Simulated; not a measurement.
# Electron bands of In₂Se₃ quintuple layer, 2 layers

In₂Se₃ quintuple layer, 2 layers, a = 4.000 Å in the plane. These bands were computed with PBE (a plane-wave cutoff of 420 eV and 12 × 12 × 1 k-points). Zero is the top of the valence band.

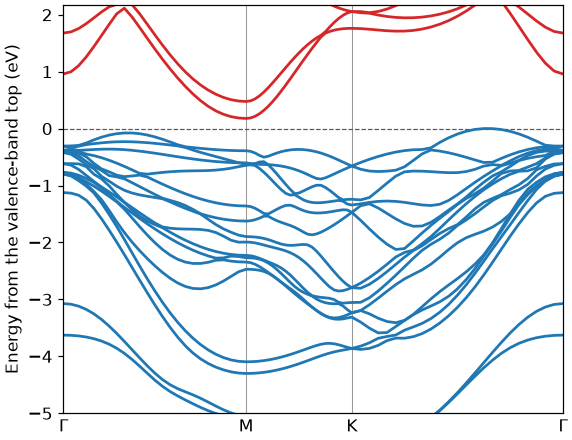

## Exercises

1. Where on the path does the valence band peak?
2. Where does the lowest empty state lie?
3. Is the gap on this path direct, and how large is it?

## Answers

1. Between Γ and K (about 38 % of the way from Γ).
2. At M.
3. Indirect, 0.18 eV; the smallest vertical gap is 0.57 eV.

Spin–orbit coupling is left out.

Measured cost: 4.2 min on 4 threads of Arm Neoverse N1, shared host (SCF, bands and DOS, PBE, In2Se3, 10 atoms, k-mesh 12×12×1, cutoff 420 eV).
